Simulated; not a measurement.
The neutral radium atom; electrons: [Rn] 7s2. It is put inside a hard spherical wall of varying radius. Level of theory: scalar-relativistic Kohn-Sham, LDA (Slater exchange, Perdew-Wang correlation), spin-polarised, spherical densities, finite nucleus. Computed with the in-house radial solver. Wanted, and plotted below: the pressure on the wall (left axis) and the energy above the free species (right axis).

The pressure grows from 0.11 GPa at 10 bohr through 11 GPa at 6 bohr to 350000 GPa at 1.5 bohr, and the energy above the free species from 0.144 eV through 4.93 eV to 3377 eV. The pressure is −dE/dV with V = 4πR³/3.

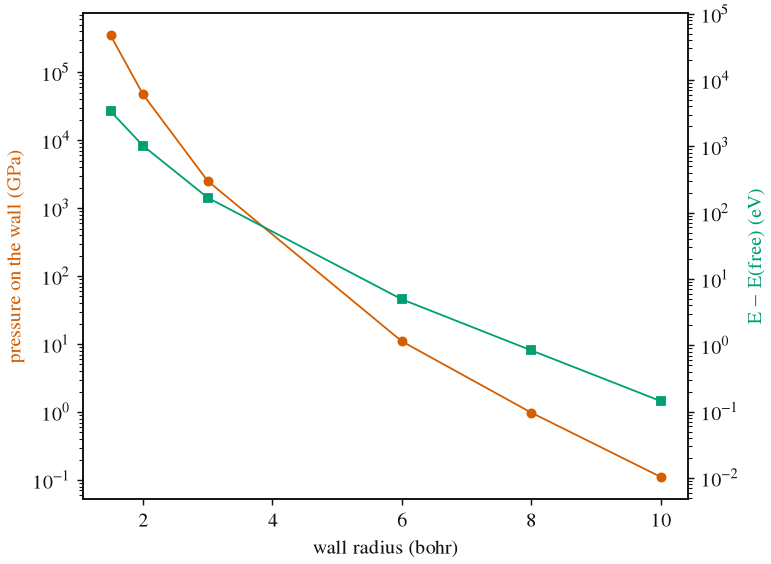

Run times: 8 timed runs behind this took 0.36 to 0.43 s of wall time each (median 0.39 s), on one thread (processor not recorded).
